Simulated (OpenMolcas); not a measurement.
**One shape, several levels: C2H2ClO− (SMILES [O-]/C=C/Cl)**

Aim: a comparison of 6 runs (HF/def2-SVP, B3LYP/6-31G*, PBE0/def2-SVP, BLYP/aug-cc-pVDZ, CPF/ANO-XS-VDZP, CCSD/6-31+G*) of C2H2ClO−. 

The results are computed with OpenMolcas 26.06.

2 further runs of the same task are left out: 2 set aside as unsound or not needed.

## (1) The molecule

The species is C2H2ClO− (6 atoms), meant as a singlet with charge -1. As SMILES, `[O-]/C=C/Cl`. The shape is that of a GFN2-xTB optimisation.

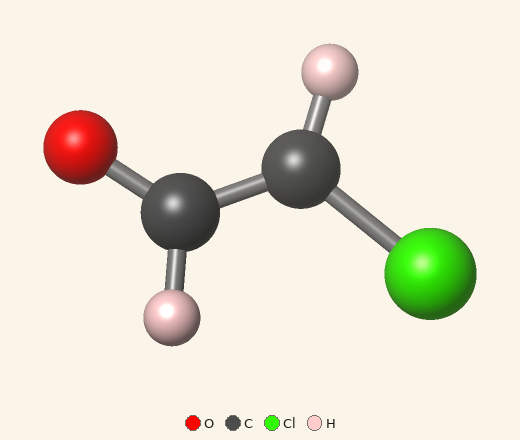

The structure, seen from a chosen angle (oxygen red, carbon dark grey, chlorine green, hydrogen pink).

## (2) Energy and forces at HF/def2-SVP (run 1)

calc.inp reads:

```
&GATEWAY
 BasLib
 $CurrDir
 Coord
 6
 angstrom
 O        1.821140      -0.071370       0.342620
 C        0.693870      -0.142570      -0.208490
 C       -0.498310       0.170440       0.351080
 Cl      -1.989130       0.012370      -0.565770
 H        0.636570      -0.498150      -1.271130
 H       -0.664140       0.529270       1.351690
 Basis
 def2-SVP
 Group
 NoSym

&SEWARD

&SCF
 Charge
 -1
 Thresholds
 1e-10 1e-07 1e-07 1e-05
 PrOrbitals
 1 2

&ALASKA
```

The basis set def2-SVP is read from a file made from the Basis Set Exchange's data (not shown).

Command:

```bash
export MOLCAS_MEM=1860
pymolcas calc.inp > calc.log
```

Standard output:

```text
--- Start Module: gateway ---
[...]
--- Stop Module: gateway /rc=_RC_ALL_IS_WELL_ ---
[...]
      Basis functions           70
[...]
--- Start Module: scf ---
[...]
       Convergence after  18 Iterations
[...]
::    Total SCF energy                               -610.9605783898
[...]
      Total spin, S                                     0.0000000000
[...]
      Total electronic charge=   40.000000
      Total            charge=   -1.000000
[...]
      Dipole Moment (debye):
      Origin of the operator (angstrom)=   -0.4951   -0.0045   -0.1625
                   X= -4.3448E+00               Y= -1.3695E-02               Z= -1.3633E+00           Total=  4.5537E+00
      Center of Charge (angstrom)
[...]
--- Stop Module: scf /rc=_RC_ALL_IS_WELL_ ---
[...]
--- Start Module: alaska ---
[...]
 *              Molecular gradients               *
 **************************************************
  Irreducible representation: a
 ------------------------------------------------------------------------------------------
                              X                       Y                       Z
 ------------------------------------------------------------------------------------------
  O1                1.81165600349864E-02    3.18588948892617E-03    1.49486504438823E-02
  C2               -3.94501630645983E-02    6.27288537937254E-04   -1.02267604073294E-02
  C3                8.02258092753849E-03   -2.99849248409934E-03   -6.27223443445324E-03
  CL4               1.55560328193154E-02    1.60836920756313E-03    9.46457257764965E-03
  H5                1.17922596012465E-03   -2.03728717115648E-03   -5.66067126839265E-03
  H6               -3.42423667734415E-03   -3.85767579166751E-04   -2.25355691130336E-03
 ------------------------------------------------------------------------------------------
--- Stop Module: alaska /rc=_RC_ALL_IS_WELL_ ---
[...]
```

Wall time 5.7 s (1 thread of AMD EPYC 7R43 (Zen 3), shared host); peak memory 0.41 GiB.

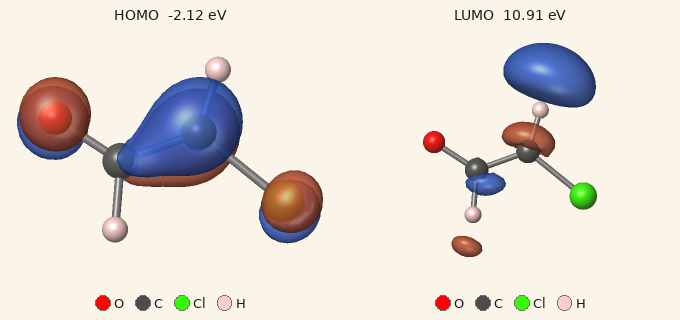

Frontier orbitals of this run, surfaces at ±0.2 Å^-3/2.

## (3) Energy and gradient at B3LYP/6-31G(d) (spherical functions) (run 2)

job.inp reads:

```
>>> EXPORT MOLCAS_PRINT=2

&GATEWAY
 BasLib=$CurrDir
 Coord
 6
 angstrom
 O        1.821140      -0.071370       0.342620
 C        0.693870      -0.142570      -0.208490
 C       -0.498310       0.170440       0.351080
 Cl      -1.989130       0.012370      -0.565770
 H        0.636570      -0.498150      -1.271130
 H       -0.664140       0.529270       1.351690
 Basis=6-31Gs
 Group=NoSym

&SEWARD
 GridInput
 Grid=UltraFine
 End of Grid

&SCF
 Charge=-1
 KSDFT=B3LYP
 Thresholds=1e-10 1e-07 1e-07 1e-05
 PrOrbitals=1 1

&ALASKA
```

The basis set 6-31G* is read from a file made from the Basis Set Exchange's data (not shown).

Command:

```bash
export MOLCAS_MEM=1860
pymolcas job.inp > job.log
```

Standard output:

```text
--- Start Module: gateway ---
[...]
--- Stop Module: gateway /rc=_RC_ALL_IS_WELL_ ---
[...]
      Basis functions           64
[...]
--- Start Module: scf ---
[...]
       Convergence after  19 Iterations
[...]
::    Total KS-DFT energy                            -612.8155630599
[...]
      Total spin, S                                     0.0000000000
[...]
      Total electronic charge=   40.000000
      Total            charge=   -1.000000
[...]
      Dipole Moment (debye):
      Origin of the operator (angstrom)=   -0.4951   -0.0045   -0.1625
                   X= -3.7401E+00               Y=  9.8268E-02               Z= -8.4962E-01           Total=  3.8366E+00
      Center of Charge (angstrom)
[...]
--- Stop Module: scf /rc=_RC_ALL_IS_WELL_ ---
[...]
--- Start Module: alaska ---
[...]
 *              Molecular gradients               *
 **************************************************
  Irreducible representation: a
 ------------------------------------------------------------------------------------------
                              X                       Y                       Z
 ------------------------------------------------------------------------------------------
  O1               -1.51847535124752E-02    1.69970711832890E-04   -4.03127432821826E-03
  C2               -1.78017583501439E-02    3.78034656172410E-03    5.65495621586987E-03
  C3                1.10854951816926E-02   -5.00654778309872E-03   -1.13161069321572E-02
  CL4               2.06384658939847E-02    1.71465948782934E-03    1.13245783583356E-02
  H5                2.84860410646448E-03    8.10298265387699E-04    3.21387792807215E-03
  H6               -1.58605331949901E-03   -1.46872724367708E-03   -4.84603124192606E-03
 ------------------------------------------------------------------------------------------
--- Stop Module: alaska /rc=_RC_ALL_IS_WELL_ ---
[...]
```

Wall time 20 s (1 thread of AMD EPYC 7R43 (Zen 3), shared host); peak memory 0.4 GiB.

Runs 3 to 5 aren't shown in full; the table further down has their settings and results.

## (4) The energy at CCSD/6-31+G(d) (spherical functions) (run 6)

test.input reads:

```
* C2H2ClO CCSD
>>> EXPORT MOLCAS_PRINT=2
&GATEWAY
BasLib
$CurrDir
Coord
6
angstrom
O        1.821140      -0.071370       0.342620
C        0.693870      -0.142570      -0.208490
C       -0.498310       0.170440       0.351080
Cl      -1.989130       0.012370      -0.565770
H        0.636570      -0.498150      -1.271130
H       -0.664140       0.529270       1.351690
Basis
6-31pGs
Group
NoSym
&SEWARD
&SCF
Charge
-1
Thresholds
1e-10 1e-07 1e-07 1e-05
PrOrbitals
1 2
&RASSCF
FileOrb
$Project.ScfOrb
Spin
1
Nactel
0 0 0
Inactive
20
Ras2
0
OutOrbitals
Canonical
OrbListing
NoCore
&MOTRA
JobIph
Frozen
8
&CCSDT
CCSD
Iterations
80
Accuracy
1e-08
Extrapolation
5 4
```

The basis set 6-31+G* is read from a file made from the Basis Set Exchange's data (not shown).

Command:

```bash
export MOLCAS_MEM=1860
pymolcas test.input > test.log
```

Standard output:

```text
--- Start Module: gateway ---
[...]
--- Stop Module: gateway /rc=_RC_ALL_IS_WELL_ ---
[...]
      Basis functions           80
[...]
       Convergence after  18 Iterations
[...]
::    Total SCF energy                               -611.2236233580
[...]
      Total spin, S                                     0.0000000000
[...]
      Number of active orbitals                  0
[...]
      Spin quantum number                      0.0
[...]
      Active orbitals                            0
[...]
      Number of CSFs                             1
[...]
      Number of root(s) required                 1
[...]
      Convergence after  4 iterations
[...]
      Natural orbitals and occupation numbers for root  1
      ************************************************************************************************************************
      *                                                    Final results                                                     *
      ************************************************************************************************************************
[...]
::    RASSCF root number  1 Total energy:   -611.22362336
[...]
      Total electronic charge=   40.000000
      Total            charge=   -1.000000
[...]
      Dipole Moment (debye):
      Origin of the operator (angstrom)=   -0.4951   -0.0045   -0.1625
                   X= -4.5463E+00               Y= -2.6101E-02               Z= -1.4614E+00           Total=  4.7755E+00
      Center of Charge (angstrom)
[...]
--- Start Module: motra ---
[...]
      *** WARNING: Default frozen orbitals is overwritten by user input.
      *** Default values:   8
[...]
--- Stop Module: motra /rc=_RC_ALL_IS_WELL_ ---
--- Start Module: ccsdt ---
[...]
      Convergence after                    19  Iterations
      Total energy (diff) :    -611.82158310       0.00000001
[...]
--- Stop Module: ccsdt /rc=_RC_ALL_IS_WELL_ ---
[...]
```

Wall time 26 s (1 thread of AMD EPYC 7R43 (Zen 3), shared host); peak memory 0.45 GiB.

## (5) The series

| run | level | integration grid | task | energy (Eh) | HOMO energy (eV) | LUMO energy (eV) | HOMO–LUMO gap (eV) | wall time |
| --- | --- | --- | --- | --- | --- | --- | --- | --- |
| 1 | HF/def2-SVP | – | gradient | -610.960578 | -2.12 | 10.91 | 13.04 | 5.7 s |
| 2 | B3LYP/6-31G* (spherical functions) | UltraFine | gradient | -612.815563 | 1.05 | 6.86 | 5.81 | 20 s |
| 3 | PBE0/def2-SVP | UltraFine | gradient | -612.246129 | 0.68 | 7.50 | 6.82 | 21 s |
| 4 | BLYP/aug-cc-pVDZ | UltraFine | gradient | -612.832067 | 1.11 | 3.14 | 2.02 | 76 s |
| 5 | CPF/ANO-XS-VDZP (DKH2) | – | energy | -613.309661 | -2.05 | 11.72 | 13.77 | 15 s |
| 6 | CCSD/6-31+G* (spherical functions) | – | energy | -611.821583 | -2.60 | 5.74 | 8.34 | 26 s |

## (6) Results

| quantity | value |
| --- | --- |
| run 6: total energy | -611.82158 Eh |
| run 6: HOMO energy (Hartree–Fock orbitals) | -2.60 eV |
| run 6: LUMO energy (Hartree–Fock orbitals) | 5.74 eV |
| run 6: HOMO–LUMO gap (to an unbound level, set by the basis) | 8.34 eV |
| run 6: correlation energy (8 core orbitals frozen) | -598.0 mEh |

In words: Over runs 1, 2, 3, 4 the HOMO–LUMO gap runs from 2.02 eV (BLYP/aug-cc-pVDZ) to 13.04 eV (HF/def2-SVP). The two ends differ in method and basis. The empty levels of an anion lie above zero and hang on the basis. Totals of different functionals can't be ranked against each other. Some runs of one species differ in core potentials or relativity; totals across that change don't compare. In runs 2, 3, 4 the HOMO lies above zero, so the outermost electron may be held by the basis alone. All runs together took 2.7 min, the longest 76 s.
